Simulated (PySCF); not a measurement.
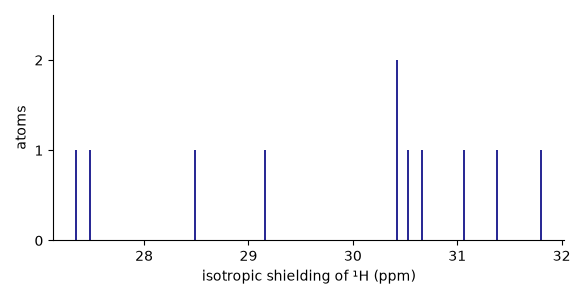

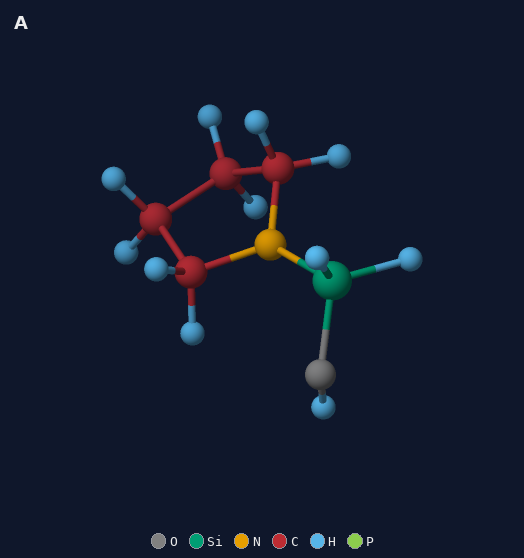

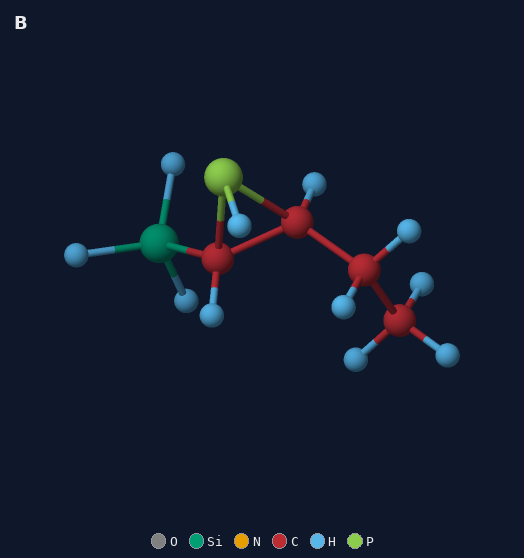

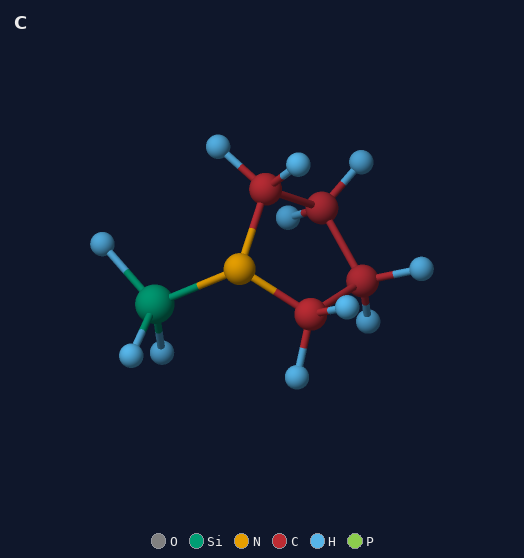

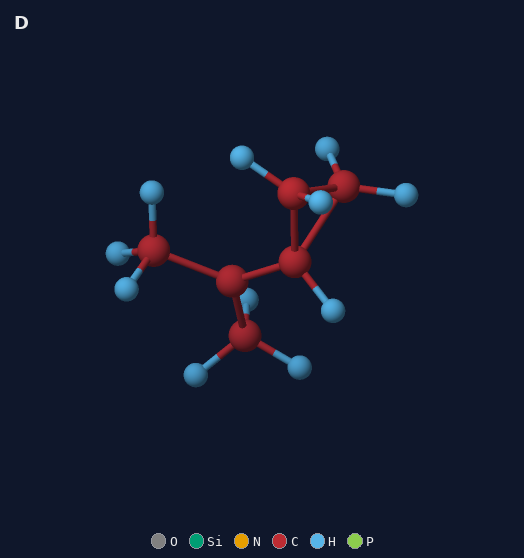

The sticks are computed shieldings of one of the molecules, for one fixed geometry (GFN2-xTB) with near-equal lines merged to their mean. Low shielding means a high chemical shift. Method: GIAO PBE0/pcSseg-1 NMR shielding, non-relativistic, gas phase (PySCF 2.14.0).

**Which molecule gives this pattern?**

B, `CC[C@@H]1P[C@H]1[SiH3]`. Its 11 H atoms give lines at 27.35, 27.48, 28.49, 29.16, 30.42 (2 atoms), 30.52, 30.66, 31.07, 31.38, 31.80 ppm.

The geometry is semi-empirical. Around P, Si such bond lengths and angles can be off by a tenth of an ångström or more and by several degrees, and values that hang on the shape move with them.

Timing: 4 timed runs behind this (PBE0/pcSseg-1 NMR shielding; inputs of 17 to 18 atoms) needed 12 to 30 s of wall time each, on one thread of various Arm Neoverse and Intel Xeon processors. The hosts were shared with other jobs.
